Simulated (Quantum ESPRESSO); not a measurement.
# AlGa3Sb4 (ordered alloy, x = 0.75, cubic ordering, run in its primitive cell, cell built by hand): band edges, effective masses and transport, part 5 of 7

How do electrons and holes move in AlGa3Sb4 (ordered alloy, x = 0.75, cubic ordering, run in its primitive cell, cell built by hand)? Find the band edges, their curvature and the transport coefficients against doping.

Quantum ESPRESSO 7.5; DFT PBEsol, scalar-relativistic, plane waves, GBRV ultrasoft pseudopotentials.

So far, gap on the ground-state mesh (eV): step 2 (a first look on a coarse mesh) 0.345; step 3 (relaxing the structure) 0.324. The relaxed cell has a = 6.110 Å (conventional setting).

The structure was built from a prototype and need not be the compound's stable phase.

## (6) Bands along a path

The levels are followed along a path through the zone.

A path through the symmetry points, for the eye.

bands.in reads:

```
 &control
  verbosity = 'high'
    calculation='bands',
    prefix='x',
    outdir='./tmp',
    pseudo_dir='./pseudo',
 /
 &system
  nbnd = 74
    ibrav=0,
    nat=8,
    ntyp=3,
    ecutwfc=45.0,
    ecutrho=270.0,
    occupations='fixed',
 /
 &electrons
  diago_full_acc = .true.
  diago_thr_init = 1.0d-9
    conv_thr=1.0d-12,
    mixing_beta=0.7,
    electron_maxstep=100,
 /
ATOMIC_SPECIES
 Ga     69.7230  Ga.upf
 Al     26.9815  Al.upf
 Sb    121.7600  Sb.upf
CELL_PARAMETERS angstrom
     6.109688207    0.000000000    0.000000000
     0.000000000    6.109688207    0.000000000
     0.000000000    0.000000000    6.109688207
ATOMIC_POSITIONS crystal
 Ga     0.000000000   0.000000000   0.500000000
 Ga     0.000000000   0.500000000   0.000000000
 Ga     0.500000000   0.000000000   0.000000000
 Al     0.500000000   0.500000000   0.500000000
 Sb     0.249330668   0.249330668   0.750669332
 Sb     0.249330668   0.750669332   0.249330668
 Sb     0.750669332   0.249330668   0.249330668
 Sb     0.750669332   0.750669332   0.750669332
K_POINTS crystal
 50
   0.000000000  0.000000000  0.000000000 1
   0.000000000  0.062500000  0.000000000 1
   0.000000000  0.125000000  0.000000000 1
   0.000000000  0.187500000  0.000000000 1
   0.000000000  0.250000000  0.000000000 1
   0.000000000  0.312500000  0.000000000 1
   0.000000000  0.375000000  0.000000000 1
   0.000000000  0.437500000  0.000000000 1
      [... 42 more points cut here ...]
```

Started as:

```console
> OMP_NUM_THREADS=1 mpirun -n 4 pw.x -nk 4 -in bands.in > bands.out
```

The program printed:

```text
[banner, memory and clock lines left out]
Program PWSCF v.7.5

     Atomic positions and unit cell read from directory:
     ./tmp/x.save/

     Message from routine setup:
     using ibrav=0 with symmetry is DISCOURAGED, use correct ibrav instead

     G-vector sticks info

     bravais-lattice index     =            0
     lattice parameter (alat)  =      11.5456  a.u.
     unit-cell volume          =    1539.0536 (a.u.)^3
     number of atoms/cell      =            8
     number of atomic types    =            3
     number of electrons       =       120.00
     number of Kohn-Sham states=           74
     kinetic-energy cutoff     =      45.0000  Ry
     charge density cutoff     =     270.0000  Ry
     Exchange-correlation= SLA  PW   PSX  PSC
                           (   1   4  10   8   0   0   0)

     celldm(1)=  11.545637  celldm(2)=   0.000000  celldm(3)=   0.000000
     celldm(4)=   0.000000  celldm(5)=   0.000000  celldm(6)=   0.000000

     crystal axes: (cart. coord. in units of alat)
               a(1) = (   1.000000   0.000000   0.000000 )
               a(2) = (   0.000000   1.000000   0.000000 )
               a(3) = (   0.000000   0.000000   1.000000 )

     reciprocal axes: (cart. coord. in units 2 pi/alat)
               b(1) = (  1.000000  0.000000  0.000000 )
               b(2) = (  0.000000  1.000000  0.000000 )
               b(3) = (  0.000000  0.000000  1.000000 )

     PseudoPot. # 1 for Ga read from file:
     ./pseudo/Ga.upf
     Pseudo is Ultrasoft + core correction, Zval = 19.0
     Using radial grid of  871 points,  6 beta functions with:
                l(1) =   0
                l(2) =   0
                l(3) =   1
                l(4) =   1
                l(5) =   2
                l(6) =   2
     Q(r) pseudized with  8 coefficients,  rinner =    1.250   1.250   1.250
                                                       1.250   1.250

     PseudoPot. # 2 for Al read from file:
     ./pseudo/Al.upf
     Pseudo is Ultrasoft + core correction, Zval =  3.0
     Using radial grid of  893 points,  3 beta functions with:
                l(1) =   0
                l(2) =   1
                l(3) =   2
     Q(r) pseudized with  8 coefficients,  rinner =    0.900   0.900   0.900
                                                       0.900   0.900

     PseudoPot. # 3 for Sb read from file:
     ./pseudo/Sb.upf
     Pseudo is Ultrasoft + core correction, Zval = 15.0
     Using radial grid of  891 points,  6 beta functions with:
                l(1) =   0
                l(2) =   0
                l(3) =   1
                l(4) =   1
                l(5) =   2
                l(6) =   2
     Q(r) pseudized with  8 coefficients,  rinner =    1.350   1.350   1.350
                                                       1.350   1.350

     atomic species   valence    mass     pseudopotential
     Ga               19.00    69.72300     Ga( 1.00)
     Al                3.00    26.98150     Al( 1.00)
     Sb               15.00   121.76000     Sb( 1.00)

     24 Sym. Ops. (no inversion) found

   Cartesian axes

     site n.     atom                  positions (alat units)
         1        Ga     tau(   1) = (   0.0000000   0.0000000   0.5000000  )
         2        Ga     tau(   2) = (   0.0000000   0.5000000   0.0000000  )
         3        Ga     tau(   3) = (   0.5000000   0.0000000   0.0000000  )
         4        Al     tau(   4) = (   0.5000000   0.5000000   0.5000000  )
         5        Sb     tau(   5) = (   0.2493307   0.2493307   0.7506693  )
         6        Sb     tau(   6) = (   0.2493307   0.7506693   0.2493307  )
         7        Sb     tau(   7) = (   0.7506693   0.2493307   0.2493307  )
         8        Sb     tau(   8) = (   0.7506693   0.7506693   0.7506693  )

   Crystallographic axes

     site n.     atom                  positions (cryst. coord.)
         1        Ga     tau(   1) = (  0.0000000  0.0000000  0.5000000  )
         2        Ga     tau(   2) = (  0.0000000  0.5000000  0.0000000  )
         3        Ga     tau(   3) = (  0.5000000  0.0000000  0.0000000  )
         4        Al     tau(   4) = (  0.5000000  0.5000000  0.5000000  )
         5        Sb     tau(   5) = (  0.2493307  0.2493307  0.7506693  )
         6        Sb     tau(   6) = (  0.2493307  0.7506693  0.2493307  )
         7        Sb     tau(   7) = (  0.7506693  0.2493307  0.2493307  )
         8        Sb     tau(   8) = (  0.7506693  0.7506693  0.7506693  )

     number of k points=    50
                       cart. coord. in units 2pi/alat
        k(    1) = (   0.0000000   0.0000000   0.0000000), wk =   0.0400000
        k(    2) = (   0.0000000   0.0625000   0.0000000), wk =   0.0400000
        k(    3) = (   0.0000000   0.1250000   0.0000000), wk =   0.0400000
        k(    4) = (   0.0000000   0.1875000   0.0000000), wk =   0.0400000
        k(    5) = (   0.0000000   0.2500000   0.0000000), wk =   0.0400000
        k(    6) = (   0.0000000   0.3125000   0.0000000), wk =   0.0400000
        [...]

                       cryst. coord.
        k(    1) = (   0.0000000   0.0000000   0.0000000), wk =   0.0400000
        k(    2) = (   0.0000000   0.0625000   0.0000000), wk =   0.0400000
        k(    3) = (   0.0000000   0.1250000   0.0000000), wk =   0.0400000
        k(    4) = (   0.0000000   0.1875000   0.0000000), wk =   0.0400000
        k(    5) = (   0.0000000   0.2500000   0.0000000), wk =   0.0400000
        k(    6) = (   0.0000000   0.3125000   0.0000000), wk =   0.0400000
        [...]

     Dense  grid:   115313 G-vectors     FFT dimensions: (  64,  64,  64)

     Smooth grid:    62669 G-vectors     FFT dimensions: (  50,  50,  50)

     Dynamical RAM for                 wfc:       8.86 MB

     Dynamical RAM for     wfc (w. buffer):       8.86 MB

     Dynamical RAM for           str. fact:       5.28 MB

     Dynamical RAM for           local pot:       0.00 MB

     Dynamical RAM for          nlocal pot:      16.16 MB

     Dynamical RAM for                qrad:       3.96 MB

     Dynamical RAM for          rho,v,vnew:      11.28 MB

     Dynamical RAM for           G-vectors:       7.08 MB

     Dynamical RAM for          h,s,v(r/c):       1.00 MB

     Dynamical RAM for          <psi|beta>:       0.15 MB

     Dynamical RAM for                 psi:      17.72 MB

     Dynamical RAM for                hpsi:      17.72 MB

     Dynamical RAM for                spsi:      17.72 MB

     Dynamical RAM for      wfcinit/wfcrot:      17.84 MB

     Dynamical RAM for           addusdens:      84.90 MB

     Check: negative core charge=   -0.000004

     The potential is recalculated from file :
     ./tmp/x.save/charge-density

     Starting wfcs are   76 randomized atomic wfcs

     Band Structure Calculation
     Davidson diagonalization with overlap

     Computing kpt #:     1  of    13 on this pool

     Computing kpt #:     2  of    13 on this pool

     Computing kpt #:     3  of    13 on this pool

     Computing kpt #:     4  of    13 on this pool

     Computing kpt #:     5  of    13 on this pool

     Computing kpt #:     6  of    13 on this pool

     Computing kpt #:     7  of    13 on this pool

     Computing kpt #:     8  of    13 on this pool

     Computing kpt #:     9  of    13 on this pool

     Computing kpt #:    10  of    13 on this pool

     Computing kpt #:    11  of    13 on this pool

     Computing kpt #:    12  of    13 on this pool

     Computing kpt #:    13  of    13 on this pool

     ethr =  1.00E-09,  avg # of iterations = 39.2

     End of band structure calculation

          k = 0.0000 0.0000 0.0000 (  7809 PWs)   bands (ev):

   -86.6089 -86.6089 -86.6089 -86.6085 -86.6085 -86.6085 -86.6077 -86.6077
   -86.6077 -20.8876 -20.8876 -20.8831 -20.8831 -20.8831 -20.8786 -20.8786
   -20.8786 -20.8709 -20.8632 -20.8632 -20.8632 -20.8563 -20.8563 -20.8563
   -20.8551 -20.8551 -20.8517 -20.8517 -20.8517  -7.2113  -7.2113  -7.2113
    -7.1690  -7.1690  -7.1690  -7.1515  -7.1515  -7.1515  -7.1398  -7.1355
    -7.1355  -7.1253  -7.1253  -7.1249  -3.6615  -1.2939  -1.2939  -1.2939
     0.9455   0.9455   1.6900   5.2030   5.2030   5.2030   5.2073   5.2073
     5.2073   7.7061   7.7061   7.7061   8.0300   8.5232   8.5232   8.8690
     8.8690   8.8690   9.1584  10.5717  10.5717  10.5717  13.5416  16.1485
    16.1485  16.4416

          k = 0.0000 0.0625 0.0000 (  7865 PWs)   bands (ev):

   -86.6090 -86.6089 -86.6089 -86.6087 -86.6087 -86.6087 -86.6079 -86.6078
   -86.6078 -20.8876 -20.8875 -20.8832 -20.8831 -20.8831 -20.8787 -20.8787
   -20.8787 -20.8708 -20.8633 -20.8632 -20.8632 -20.8563 -20.8563 -20.8563
   -20.8552 -20.8552 -20.8517 -20.8517 -20.8517  -7.2111  -7.2111  -7.2111
    -7.1694  -7.1690  -7.1690  -7.1518  -7.1518  -7.1516  -7.1397  -7.1355
    -7.1354  -7.1254  -7.1253  -7.1250  -3.6483  -1.3490  -1.2923  -1.2923
     0.9505   0.9985   1.7155   5.1616   5.1697   5.1772   5.1772   5.2202
[...]
16.1402  16.2980

          k = 0.0000 0.1250 0.0000 (  7881 PWs)   bands (ev):

[...]
15.8952  15.9089

          k = 0.0000 0.1875 0.0000 (  7877 PWs)   bands (ev):

[...]
15.3259  15.3508

     [... levels at further points cut ...]
          k = 0.5000 0.5000 0.0000 (  7836 PWs)   bands (ev):

[...]
-86.6078 -20.8837 -20.8837 -20.8827 -20.8827 -20.8825 -20.8817 -20.8815
   -20.8813 -20.8666 -20.8654 -20.8648 -20.8648 -20.8551 -20.8549 -20.8544
   -20.8544 -20.8543 -20.8541 -20.8533 -20.8533  -7.2085  -7.1947  -7.1947
    -7.1928  -7.1653  -7.1644  -7.1644  -7.1638  -7.1624  -7.1300  -7.1300
    -7.1296  -7.1296  -7.1291  -7.1291  -2.2498  -2.2418  -2.2418  -1.9981
     2.2165   2.2165   2.2444   2.9528   4.5222   4.5620   4.5620   4.5863
     6.5177   6.5385   6.5385   6.5574   9.6450   9.7584   9.7584  10.1214
    12.2393  12.2393  12.3187  12.4188  12.4861  12.4861  12.4958  12.6887
    12.7281  12.7281

     XML data file, pseudopotentials, collected wavefunctions
```

Run time: 1.8 min. Hardware: 4 MPI ranks of Intel Xeon Platinum 8488C (Sapphire Rapids), shared host; peak memory 0.16 GiB.

Electronic bands along the path, in eV, zero at the Fermi or highest occupied level of the dense run; v1 is the highest filled band, c1 the lowest empty one:

```csv
point,v4,v3,v2,v1,c1,c2,c3,c4
Γ,-2.50,0.00,0.00,0.00,0.32,0.82,0.82,1.16
X,-1.65,-1.65,-1.57,-1.57,1.21,1.41,2.74,2.75
M,-1.19,-1.17,-1.17,-1.15,1.94,2.05,2.05,2.42
Γ,-2.50,0.00,0.00,0.00,0.32,0.82,0.82,1.16
R,-1.11,-1.07,-1.07,-1.07,0.41,0.41,0.41,1.25
X,-1.65,-1.65,-1.57,-1.57,1.21,1.41,2.74,2.75
jump to R,-1.11,-1.07,-1.07,-1.07,0.41,0.41,0.41,1.25
M,-1.19,-1.17,-1.17,-1.15,1.94,2.05,2.05,2.42
```

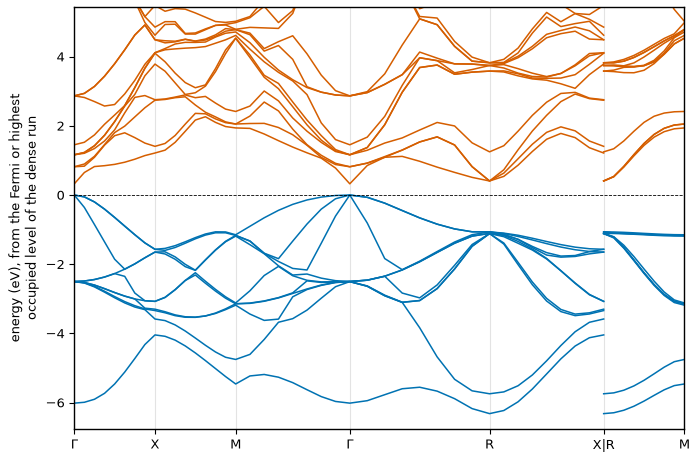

Electronic bands along the path; lines of filled and empty bands in two colours.

On this path the gap is direct, 0.32 eV, with the valence top at Γ and the conduction bottom at Γ.

[end of part 5 of 7]

[Launcher and loader lines and one remark on files are left out of these logs.]

[Logs are printed without paths, hosts, clocks, repeated set-up lines and the standing remarks that a program may print on its own settings, such as how far it seeks lower states.]

[Hosts, paths, dates, database ids (printed as entryN), source tags and the programs' standing remarks are cut or masked in the printed files.]
